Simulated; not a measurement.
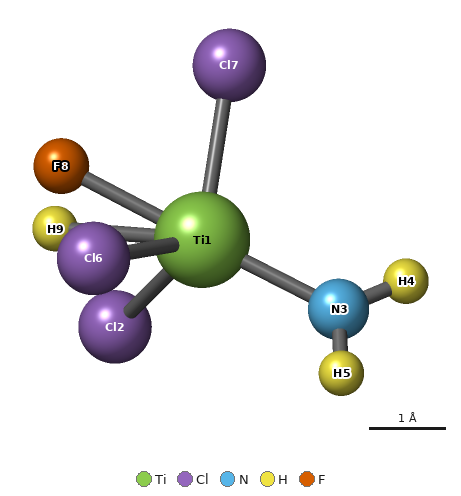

**Figure 1.** The input geometry (ball-and-stick view, seen at a tilt; atoms are numbered from 1 in the order of the input). Sticks mark near contacts. Bond lengths as drawn: Cl–Ti 2.37 to 2.72 Å, F–Ti 2.13 Å, H–N 1.06 Å, H–Ti 2.37 Å and N–Ti 2.06 Å.

Geometry relaxation, with input and output: TiNH3Cl3F

System: TiNH3Cl3F.
Method: RKS B3LYP-D4/def2-SVP.

The input holds or restrains some coordinates. It belongs to a series of runs on one base structure; here: pulled along the bonds that form and break, towards end B. Figures and captions count atoms from 1; the log counts them from 0 in places.

The program's output:
```
The last accepted step is kept in [file] (removed where the run ends without a failure and the disk answers)
Engine: dft, aarch64-unknown-linux-gnu
Functional definition: B3LYP
  parameter a0 = 0.2
  parameter ax = 0.72
  parameter ac = 0.81
  exchange = (1 - a0 - ax)*slater_x + ax*b88_x + a0*exact_x
  correlation = (1 - ac)*vwn_rpa_c + ac*lyp_c
1379 factors; integrals over basis functions are off by at most 3.9e-4 eV
mean field evaluation 1: about -64910.8227 eV, gradient 7.8e1 eV
mean field evaluation 2: about -64357.7484 eV, gradient 4.2e2 eV
mean field evaluation 4: about -64904.8122 eV, gradient 1.0e2 eV
mean field evaluation 8: about -64926.3225 eV, gradient 2.1e-1 eV
mean field -64926.32270395 eV, -2385.9983507282 hartree, gradient 1.1e-5 eV, S^2 0.000000; 0 other end points of the search recorded, 0 dependent functions left out
the calculation of the forces begins
reference -64926.32308094 eV, -2385.9983645822 hartree; 46, 46 occupied and 82, 82 virtual orbitals, 1379 factors
relax step   1: F+E_penalty+E_count = -64926.77177550 eV  Δ(F+E_penalty+E_count) = +0.000e0 eV  max|allowed force component| = 3.847e0 eV/Å  E_restraint = 24.55208130 eV  max|allowed force component, restraints' pulls added| = 2.646e1 eV/Å  Δτ_max = 0.0000 Å  (55 SCF iters, accepted)
  distance Ti 0 - F 7 = 2.1300 Å
  distance H 8 - Cl 1 = 1.7302 Å
  distance Ti 0 - Cl 1 = 2.7200 Å
  distance H 8 - F 7 = 1.2866 Å
these checks for a lower state are left out or cut short: starts, cluster_reference, orbital_swaps, neighbouring_geometries, increment
1379 factors; integrals over basis functions are off by at most 3.6e-4 eV
mean field evaluation 16: about -64926.1264 eV, gradient 2.2e-1 eV
mean field -64926.12660585 eV, -2385.9911442558 hartree, gradient 1.6e-5 eV, S^2 0.000000; 0 other end points of the search recorded, 0 dependent functions left out
[... from here on the field's lines of each further geometry are left out, up to the last ...]
relax step   2: F+E_penalty+E_count = -64926.57059804 eV  Δ(F+E_penalty+E_count) = +2.012e-1 eV  max|allowed force component| = 2.582e0 eV/Å  E_restraint = 10.39991667 eV  max|allowed force component, restraints' pulls added| = 1.927e1 eV/Å  Δτ_max = 0.1950 Å  (46 SCF iters, accepted)
relax step   3: F+E_penalty+E_count = -64926.70712580 eV  Δ(F+E_penalty+E_count) = -1.365e-1 eV  max|allowed force component| = 2.037e0 eV/Å  E_restraint = 2.76574865 eV  max|allowed force component, restraints' pulls added| = 9.072e0 eV/Å  Δτ_max = 0.1948 Å  (45 SCF iters, accepted)
relax step   4: F+E_penalty+E_count = -64927.37347323 eV  Δ(F+E_penalty+E_count) = -6.663e-1 eV  max|allowed force component| = 1.701e0 eV/Å  E_restraint = 0.15715767 eV  max|allowed force component, restraints' pulls added| = 2.236e0 eV/Å  Δτ_max = 0.1922 Å  (44 SCF iters, accepted)
relax step   5: F+E_penalty+E_count = -64928.22219910 eV  Δ(F+E_penalty+E_count) = -8.487e-1 eV  max|allowed force component| = 1.081e0 eV/Å  E_restraint = 0.03125773 eV  max|allowed force component, restraints' pulls added| = 6.860e-1 eV/Å  Δτ_max = 0.1949 Å  (43 SCF iters, accepted)
relax step   6: F+E_penalty+E_count = -64928.77455712 eV  Δ(F+E_penalty+E_count) = -5.524e-1 eV  max|allowed force component| = 1.138e0 eV/Å  E_restraint = 0.02000692 eV  max|allowed force component, restraints' pulls added| = 5.874e-1 eV/Å  Δτ_max = 0.1950 Å  (42 SCF iters, accepted)
relax step   7: F+E_penalty+E_count = -64929.12109491 eV  Δ(F+E_penalty+E_count) = -3.465e-1 eV  max|allowed force component| = 1.473e0 eV/Å  E_restraint = 0.01141650 eV  max|allowed force component, restraints' pulls added| = 9.810e-1 eV/Å  Δτ_max = 0.1949 Å  (42 SCF iters, accepted)
relax step   8: F+E_penalty+E_count = -64929.39310325 eV  Δ(F+E_penalty+E_count) = -2.720e-1 eV  max|allowed force component| = 1.395e0 eV/Å  E_restraint = 0.02066953 eV  max|allowed force component, restraints' pulls added| = 6.246e-1 eV/Å  Δτ_max = 0.1950 Å  (41 SCF iters, accepted)
relax step   9: F+E_penalty+E_count = -64929.56040934 eV  Δ(F+E_penalty+E_count) = -1.673e-1 eV  max|allowed force component| = 1.208e0 eV/Å  E_restraint = 0.03067535 eV  max|allowed force component, restraints' pulls added| = 3.570e-1 eV/Å  Δτ_max = 0.1986 Å  (35 SCF iters, accepted)
relax step  10: F+E_penalty+E_count = -64929.63645273 eV  Δ(F+E_penalty+E_count) = -7.604e-2 eV  max|allowed force component| = 1.139e0 eV/Å  E_restraint = 0.03166002 eV  max|allowed force component, restraints' pulls added| = 4.870e-1 eV/Å  Δτ_max = 0.1990 Å  (35 SCF iters, accepted)
relax step  11: F+E_penalty+E_count = -64929.66228030 eV  Δ(F+E_penalty+E_count) = -2.583e-2 eV  max|allowed force component| = 1.092e0 eV/Å  E_restraint = 0.03616312 eV  max|allowed force component, restraints' pulls added| = 3.215e-1 eV/Å  Δτ_max = 0.1203 Å  (35 SCF iters, accepted)
the calculation of the forces begins
reference -64929.21611470 eV, -2386.1046816119 hartree; 46, 46 occupied and 82, 82 virtual orbitals, 1382 factors
relax step  12: F+E_penalty+E_count = -64929.67646678 eV  Δ(F+E_penalty+E_count) = -1.419e-2 eV  max|allowed force component| = 1.024e0 eV/Å  E_restraint = 0.04187138 eV  max|allowed force component, restraints' pulls added| = 1.010e-1 eV/Å  Δτ_max = 0.1401 Å  (35 SCF iters, accepted)
```

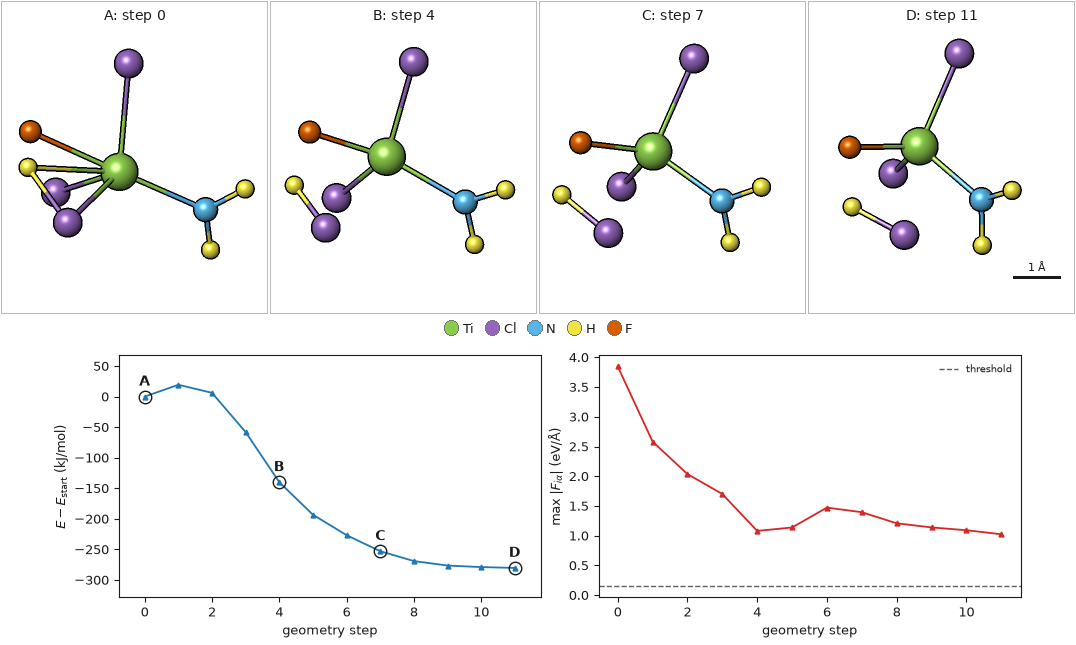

**Figure 2.** Frames of the restrained relaxation (ball-and-stick view, seen at a tilt) above the curves, on which the letters mark them (the first geometry is step 0 here and step 1 in the log).

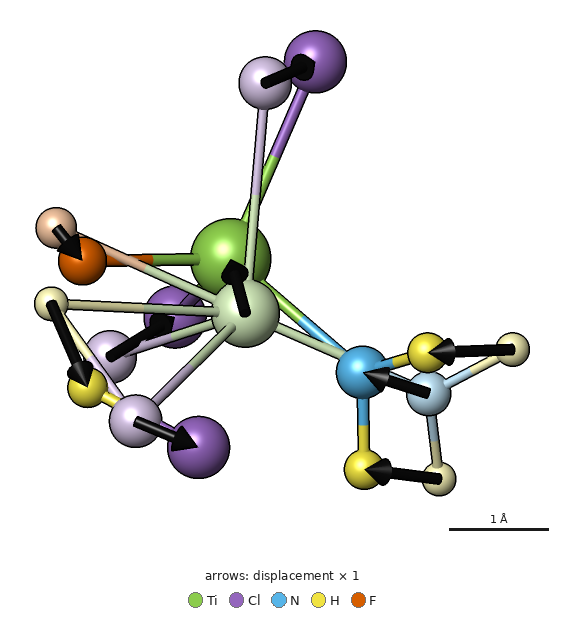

**Figure 3.** Start (faint) and end (solid) with the displacements as black arrows, at true length (ball-and-stick view, seen at a tilt). The two geometries are laid on each other by the best rigid fit. Over 11 geometry steps the energy falls by 280.3 kJ/mol. Largest force component: 3.8 eV/Å at the start, 1 eV/Å at the end. H9 moves most after the best rigid fit: 1.19 Å. Largest moves by element: H 1.19 Å, Cl 1.09 Å, Ti 0.84 Å, N 0.73 Å, F 0.44 Å. Distances before and after: Ti1–H9 2.373 → 3.305 Å, Ti1–Cl2 2.720 → 3.588 Å, Cl2–H9 1.730 → 1.329 Å, Ti1–F8 2.130 → 1.802 Å. New bonds form: Cl2–H9 (1.73 → 1.33 Å). Bonds break: Ti1–Cl2 (2.72 → 3.59 Å). Among the angles that change: N3–Ti1–F8 178.9° → 117.6°, Cl6–Ti1–F8 70.0° → 107.8°, Cl7–Ti1–F8 70.0° → 106.8°. (Atoms are counted from 1 in the order of the input.)

```
  distance Ti 0 - F 7 = 1.8022 Å
  distance H 8 - Cl 1 = 1.3294 Å
  distance Ti 0 - Cl 1 = 3.5881 Å
  distance H 8 - F 7 = 2.1135 Å
1382 factors; integrals over basis functions are off by at most 1.2e-3 eV
mean field -64929.21574758 eV, -2386.1046681204 hartree, gradient 1.2e-5 eV, S^2 0.000000; 1 other end points of the search recorded, 0 dependent functions left out
the calculation of the forces begins
reference -64929.21611470 eV, -2386.1046816119 hartree; 46, 46 occupied and 82, 82 virtual orbitals, 1382 factors
Total energy: -64929.67683390 eV, -2386.1216127300 hartree
Atom 0 at    -0.476591    -0.007150    -0.692972 Å, force    -0.641422    -0.068487     0.124949 eV/Å
Atom 1 at     0.577749     0.177166     2.731761 Å, force    -0.935413    -0.125537     0.457876 eV/Å
Atom 2 at     1.314345    -0.036740    -0.309921 Å, force    -0.065158    -0.003419    -0.048426 eV/Å
Atom 3 at     1.839595    -0.881336    -0.090409 Å, force     0.014237    -0.055835     0.011365 eV/Å
Atom 4 at     1.832127     0.795330    -0.031091 Å, force     0.011337     0.040994     0.029079 eV/Å
Atom 5 at    -0.825238     1.865490    -1.766241 Å, force    -0.009223     0.044438    -0.015159 eV/Å
Atom 6 at    -0.823832    -1.805919    -1.888313 Å, force    -0.016551    -0.018043    -0.024831 eV/Å
Atom 7 at    -1.628929    -0.071513     0.691127 Å, force     0.617821     0.000885    -0.455718 eV/Å
Atom 8 at    -0.728226    -0.035328     2.602760 Å, force     1.024373     0.185002    -0.079135 eV/Å
Dipole moment:     0.401540    -0.044713     0.151825 e Å
```

Trajectory as extended XYZ (Å, eV, eV/Å), 12 frames, from step=1 to step=12:
```
9
Properties=species:S:1:pos:R:3:forces:R:3 step=1 energy=-64926.77178
Ti    0.0000    0.0000    0.0000   -0.6416  -0.0016  -1.3083
Cl    0.0000    0.0000    2.7200   -0.8678   0.0003  -2.0591
N     1.9426    0.0000   -0.6860   -2.6146  -0.0004   1.0301
H     2.4408   -0.9180   -0.8667   -0.3107   1.6953   0.0916
H     2.4438    0.9180   -0.8582   -0.3165  -1.6952   0.0742
Cl   -1.1163    1.9339   -0.7892    1.8886  -0.9912   0.0617
Cl   -1.1163   -1.9339   -0.7892    1.8896   0.9928   0.0611
F    -2.0213    0.0000    0.6716    1.3728  -0.0001   3.8465
H    -1.4923    0.0000    1.8444   -0.3998   0.0000  -1.7979
9
Properties=species:S:1:pos:R:3:forces:R:3 step=2 energy=-64926.57060
Ti   -0.0728    0.0000   -0.1809   -0.9013  -0.0020  -0.0319
Cl   -0.0693    0.0000    2.8650   -1.8645   0.0002  -2.3032
N     1.9143    0.0000   -0.6778   -2.3649   0.0017   0.3169
H     2.4343   -0.8997   -0.8646   -0.3425   1.4700   0.2072
H     2.4372    0.8997   -0.8563   -0.3487  -1.4716   0.1918
Cl   -1.0973    1.9319   -0.7959    1.6360  -0.2914  -0.5386
Cl   -1.0973   -1.9319   -0.7959    1.6368   0.2929  -0.5395
F    -1.9893    0.0000    0.5644    1.3030   0.0002   2.5821
H    -1.3789    0.0000    1.9889    1.2462   0.0000   0.1151
9
Properties=species:S:1:pos:R:3:forces:R:3 step=3 energy=-64926.70713
Ti   -0.1412    0.0000   -0.2992   -0.5963  -0.0012   0.3996
Cl   -0.1183    0.0000    2.9672   -1.6527   0.0001  -1.7874
N     1.8785    0.0000   -0.6806   -2.0366   0.0022   0.0222
H     2.4275   -0.8800   -0.8596   -0.4454   1.2438   0.2687
H     2.4303    0.8799   -0.8515   -0.4515  -1.2460   0.2554
Cl   -1.0742    1.9360   -0.8115    1.3665   0.5928  -0.9929
Cl   -1.0742   -1.9360   -0.8116    1.3670  -0.5921  -0.9940
F    -1.9655    0.0000    0.4356    1.0987   0.0004   2.0140
H    -1.2819    0.0000    2.1578    1.3502   0.0000   0.8143
9
Properties=species:S:1:pos:R:3:forces:R:3 step=4 energy=-64927.37347
Ti   -0.2199   -0.0001   -0.4103    0.0763  -0.0001   0.4321
Cl   -0.1384    0.0000    3.0862   -0.4981   0.0000  -0.7444
N     1.7875    0.0002   -0.7035   -1.4186   0.0010  -0.0337
H     2.3879   -0.8427   -0.8381   -0.5835   0.6723   0.2677
H     2.3904    0.8425   -0.8304   -0.5874  -0.6737   0.2598
Cl   -0.9951    1.9931   -0.8903    0.9551   0.7233  -1.0620
Cl   -0.9950   -1.9931   -0.8905    0.9554  -0.7234  -1.0634
F    -1.9041    0.0000    0.3800    0.7640   0.0005   1.7007
H    -1.2324    0.0000    2.3435    0.3368   0.0000   0.2432
9
Properties=species:S:1:pos:R:3:forces:R:3 step=5 energy=-64928.22220
Ti   -0.2638   -0.0001   -0.4418   -0.2264   0.0002   0.1244
Cl   -0.0873    0.0000    3.1193   -0.8490   0.0000  -0.7629
N     1.6751    0.0004   -0.7225   -0.6294  -0.0017   0.2332
H     2.2997   -0.8226   -0.7920   -0.5601   0.2498   0.1666
H     2.3019    0.8222   -0.7849   -0.5612  -0.2489   0.1624
Cl   -0.8701    2.0437   -1.0309    0.5827   0.0145  -0.6850
Cl   -0.8700   -2.0436   -1.0312    0.5833  -0.0141  -0.6860
F    -1.8534    0.0001    0.4634    0.8840   0.0002   1.0805
H    -1.2510    0.0000    2.4673    0.7761   0.0001   0.3668
9
Properties=species:S:1:pos:R:3:forces:R:3 step=6 energy=-64928.77456
Ti   -0.2935   -0.0001   -0.4671   -0.8102  -0.0003  -0.0034
Cl   -0.0213    0.0000    3.0960   -1.0996   0.0000  -0.5548
N     1.5865    0.0002   -0.6671    0.1767  -0.0012   0.1509
H     2.2056   -0.8170   -0.7507   -0.4343   0.0067   0.1888
H     2.2075    0.8166   -0.7442   -0.4345  -0.0059   0.1875
Cl   -0.7724    2.0370   -1.1992    0.2731  -0.2884  -0.4120
Cl   -0.7722   -2.0368   -1.1998    0.2734   0.2891  -0.4124
F    -1.7891    0.0001    0.5723    0.9172  -0.0001   0.5610
H    -1.2702    0.0000    2.6064    1.1382   0.0001   0.2944
9
Properties=species:S:1:pos:R:3:forces:R:3 step=7 energy=-64929.12110
Ti   -0.3336   -0.0001   -0.5089   -1.0247   0.0003  -0.0198
Cl    0.0640    0.0000    3.0464   -1.3156   0.0000  -0.2478
N     1.5247    0.0002   -0.6196    0.3661  -0.0020   0.3332
H     2.1340   -0.8224   -0.6563   -0.2992  -0.0565   0.1201
H     2.1356    0.8218   -0.6503   -0.2992   0.0578   0.1200
Cl   -0.7397    1.9889   -1.3850    0.0620  -0.3249  -0.2207
Cl   -0.7394   -1.9887   -1.3858    0.0624   0.3253  -0.2208
F    -1.7168    0.0001    0.6770    0.9756  -0.0001  -0.0361
H    -1.2478    0.0000    2.7290    1.4728   0.0001   0.1720
9
Properties=species:S:1:pos:R:3:forces:R:3 step=8 energy=-64929.39310
Ti   -0.3795    0.0000   -0.5550   -0.7406  -0.0002   0.0651
Cl    0.1718    0.0001    2.9933   -1.1960   0.0000   0.0469
N     1.4751   -0.0001   -0.4738    0.0068  -0.0006   0.1050
H     2.0654   -0.8310   -0.5522   -0.1874  -0.0315   0.1589
H     2.0666    0.8305   -0.5462   -0.1878   0.0319   0.1596
Cl   -0.7511    1.9224   -1.5677    0.0026  -0.2826  -0.0777
Cl   -0.7506   -1.9219   -1.5686    0.0024   0.2829  -0.0775
F    -1.6621    0.0002    0.7320    0.9052  -0.0002  -0.4354
H    -1.1547    0.0000    2.7848    1.3948   0.0001   0.0550
9
Properties=species:S:1:pos:R:3:forces:R:3 step=9 energy=-64929.56041
Ti   -0.4148    0.0000   -0.5846   -0.8516  -0.0006  -0.1665
Cl    0.3333    0.0000    2.9274   -1.0834   0.0004   0.0991
N     1.4178   -0.0002   -0.3931    0.2081  -0.0011   0.1512
H     2.0049   -0.8386   -0.3642   -0.1766   0.0887   0.0836
H     2.0049    0.8379   -0.3576   -0.1760  -0.0876   0.0840
Cl   -0.8063    1.8416   -1.7144    0.0318  -0.1273   0.0293
Cl   -0.8059   -1.8411   -1.7154    0.0320   0.1279   0.0298
F    -1.6656    0.0002    0.7229    0.8074  -0.0001  -0.3365
H    -0.9874    0.0002    2.7256    1.2083  -0.0001   0.0262
9
Properties=species:S:1:pos:R:3:forces:R:3 step=10 energy=-64929.63645
Ti   -0.4667   -0.0001   -0.6489   -0.3029   0.0003   0.3987
Cl    0.4911    0.0006    2.8084   -1.0466   0.0002   0.3223
N     1.3544   -0.0003   -0.3198   -0.4870   0.0044  -0.1344
H     1.9135   -0.8399   -0.1903    0.0265  -0.0957   0.0764
H     1.9125    0.8387   -0.1813    0.0222   0.0904   0.0780
Cl   -0.8148    1.8171   -1.7935   -0.0451   0.1621  -0.0999
Cl   -0.8143   -1.8165   -1.7947   -0.0446  -0.1620  -0.0999
F    -1.6613    0.0001    0.7103    0.7385  -0.0001  -0.5034
H    -0.8334    0.0004    2.6566    1.1392   0.0003  -0.0377
9
Properties=species:S:1:pos:R:3:forces:R:3 step=11 energy=-64929.66228
Ti   -0.4765    0.0014   -0.6796   -0.4848  -0.0090   0.2378
Cl    0.5675    0.0389    2.7523   -1.0088  -0.0494   0.4188
N     1.3259   -0.0046   -0.3123   -0.3215  -0.0210  -0.1173
H     1.8530   -0.8488   -0.1002    0.0538  -0.0551   0.0476
H     1.8522    0.8336   -0.0773    0.0611   0.0705   0.0579
Cl   -0.8185    1.8298   -1.8180   -0.0315   0.1099  -0.0569
Cl   -0.8212   -1.8214   -1.8266   -0.0308  -0.1029  -0.0574
F    -1.6462   -0.0032    0.6956    0.6706  -0.0075  -0.4690
H    -0.7553   -0.0257    2.6128    1.0920   0.0646  -0.0615
9
Properties=species:S:1:pos:R:3:forces:R:3 step=12 energy=-64929.67647
Ti   -0.4766   -0.0072   -0.6930   -0.6414  -0.0685   0.1249
Cl    0.5777    0.1772    2.7318   -0.9354  -0.1255   0.4579
N     1.3143   -0.0367   -0.3099   -0.0652  -0.0034  -0.0484
H     1.8396   -0.8813   -0.0904    0.0142  -0.0558   0.0114
H     1.8321    0.7953   -0.0311    0.0113   0.0410   0.0291
Cl   -0.8252    1.8655   -1.7662   -0.0092   0.0444  -0.0152
Cl   -0.8238   -1.8059   -1.8883   -0.0166  -0.0180  -0.0248
F    -1.6289   -0.0715    0.6911    0.6178   0.0009  -0.4557
H    -0.7282   -0.0353    2.6028    1.0244   0.1850  -0.0791
```

This output came from the following input.

The input:
```yaml
crystal:
  periodic: [false, false, false]
  atoms:
    - { symbol: Ti, position_ang: [0.0, 0.0, 0.0] }
    - { symbol: Cl, position_ang: [0.0, 0.0, 2.72] }
    - { symbol: "N", position_ang: [1.9426, 0.0, -0.686] }
    - { symbol: H, position_ang: [2.4408, -0.918, -0.8667] }
    - { symbol: H, position_ang: [2.4438, 0.918, -0.8582] }
    - { symbol: Cl, position_ang: [-1.1163, 1.9339, -0.7892] }
    - { symbol: Cl, position_ang: [-1.1163, -1.9339, -0.7892] }
    - { symbol: F, position_ang: [-2.0213, 0.0, 0.6716] }
    - { symbol: H, position_ang: [-1.4923, 0.0, 1.8444] }
basis:
  gaussian: { orbitals: def2-SVP }
hamiltonian:
  xc: b3lyp
  dispersion: d4
relax:
  f_tol: 0.15
  max_steps: 25
  restrain:
    - { distance: [0, 7], at: 1.83, k: 30.0 }
    - { distance: [8, 1], at: 1.37, k: 30.0 }
    - { distance: [0, 1], at: 3.57, k: 30.0 }
    - { distance: [8, 7], at: 2.12, k: 30.0 }
```

Command:
```bash
dft run input.yaml --threads 4 --pin off --max-ram 5120MiB --backend cpu --events-out ev --progress --plain --runs-dir out
```

Key numbers:

| quantity | value |
| --- | --- |
| outcome | converged under the restraints of the input |
| total energy | −64929.6768 eV |
| mean-field energy | −64929.2161 eV |
| largest force (length of the vector) at the end, held atoms and coordinates included | 1.049 eV/Å |
| hardware | 4 threads of Arm Neoverse V1, 24 GiB of memory available, shared host |
| wall time | 44 s (CPU time 2.7 min) |
| peak memory | 0.38 GiB |
